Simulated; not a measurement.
## Electronic structure of C$_{2}$H$_{7}$BFGa (SMILES FBC[CH2][GaH2]) in real space

```yaml
atoms:
  - { symbol: F, position_ang: [-1.2421, 1.0447, 2.3258] }
  - { symbol: B, position_ang: [-0.8346, 0.5075, 1.1936] }
  - { symbol: C, position_ang: [0.5103, -0.2366, 1.0015] }
  - { symbol: C, position_ang: [1.0411, -0.0339, -0.4260] }
  - { symbol: Ga, position_ang: [-0.4876, -0.1870, -1.6891] }
  - { symbol: H, position_ang: [-1.6148, 0.6155, 0.2564] }
  - { symbol: H, position_ang: [0.2448, -1.2991, 1.1387] }
  - { symbol: H, position_ang: [1.2434, -0.0140, 1.7844] }
  - { symbol: H, position_ang: [1.8133, -0.7694, -0.6688] }
  - { symbol: H, position_ang: [1.4999, 0.9527, -0.5263] }
  - { symbol: H, position_ang: [-0.8526, 0.9444, -2.7180] }
  - { symbol: H, position_ang: [-1.3211, -1.5249, -1.6721] }
```

Geometry: PBE0-D4/def2-TZVP.

These are results of an electronic-structure code, RKS PBE0-D4/def2-TZVPP, not measurements.

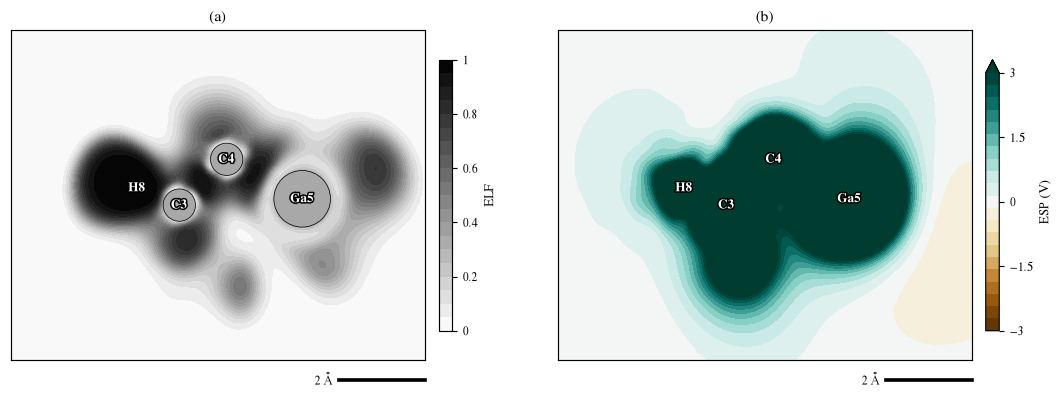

Figure 1. (a) electron localisation function; (b) molecular electrostatic potential on the plane of atoms C3, C4 and Ga5. Grey discs cover the atomic cores in the ELF map.

### What does the map show?

- The section cuts through C, Ga and H sites.
- C–C (1.54 Å): the ELF peaks at about 0.95 between the atoms (localised, covalent bonding).
- C–Ga (1.99 Å): the ELF peaks at about 0.90 in the valence shell of C, 0.7 Å from its nucleus, and is about 0.60 at the midpoint.
- C–H (1.10 Å): the ELF climbs to about 1 towards the hydrogen, as it does in any bond to H (a covalent bond by its length).
- In this plane, outside the dense part of the molecule, the potential is most negative (−0.3 V) near H11, which lies off the plane.

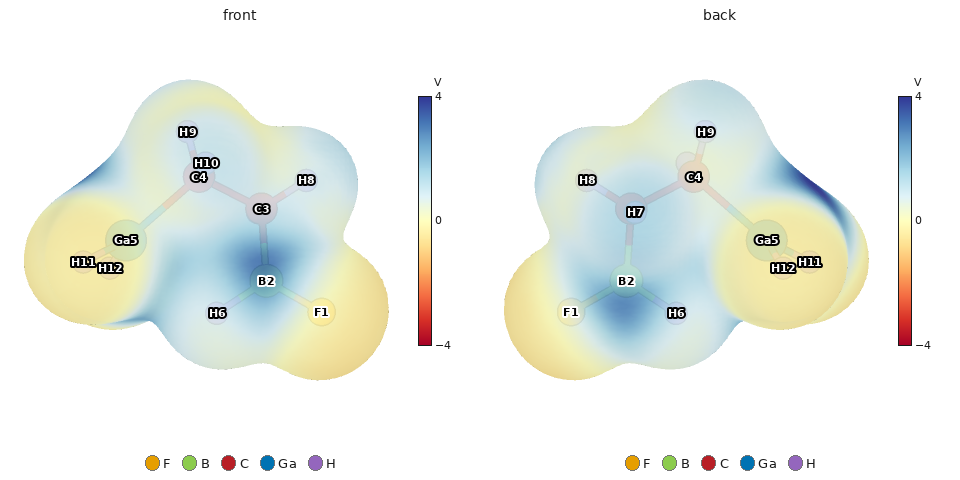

Figure 2. The electrostatic potential painted on the density surface at 0.004 e/bohr³, seen from the front and from behind; the colour scale runs from red (negative) to blue (positive).

### Which sites attract a positive test charge, and which a negative one?

A positive charge is drawn to the negative regions and a negative charge to the positive ones. The most negative region (about −0.6 V) lies over F1, the most positive (about +3.7 V) over Ga5.

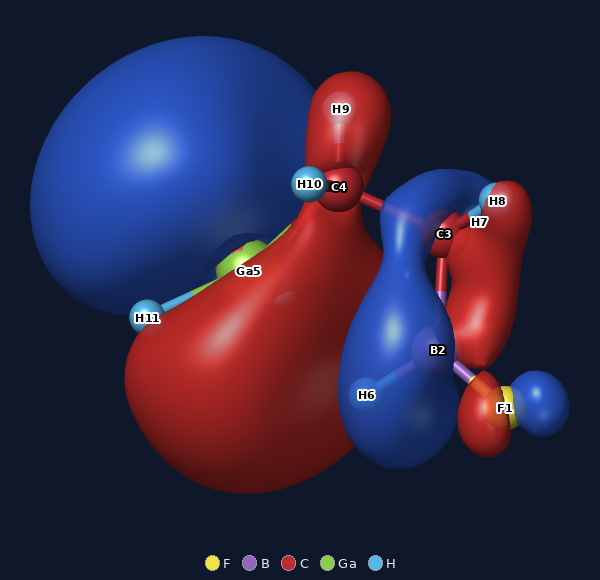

Figure 3. One frontier orbital at ±0.05 Å⁻³ᐟ² (red and blue are the two phases), seen at a tilt.

### Which orbital is it: HOMO or LUMO?

The LUMO, at −1.05 eV. Its weight (Hirshfeld) is mainly on Ga5 (about 65 %) and B2 (about 5 %).

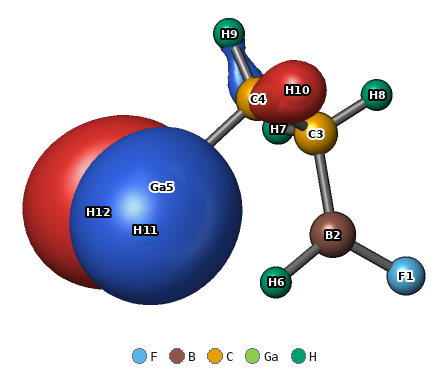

Figure 4. The HOMO−1 at ±0.1 Å⁻³ᐟ² (blue and red are the two phases), seen at a tilt.

### What is the character of this orbital?

By Hirshfeld shares it lies mainly on Ga5 (about 35 %), H12 (about 30 %) and H11 (about 30 %). Its energy is −8.23 eV.

The PBE0-D4/def2-TZVPP single point behind this (12 atoms in its input) took 1.6 s of wall time on 4 threads of AMD EPYC 9R45. The command was `dft run in.yaml --threads 4 --pin off --events-out ev --progress --plain --max-ram 10444MiB`. The host was shared, so the time is rough. The program was a development build.
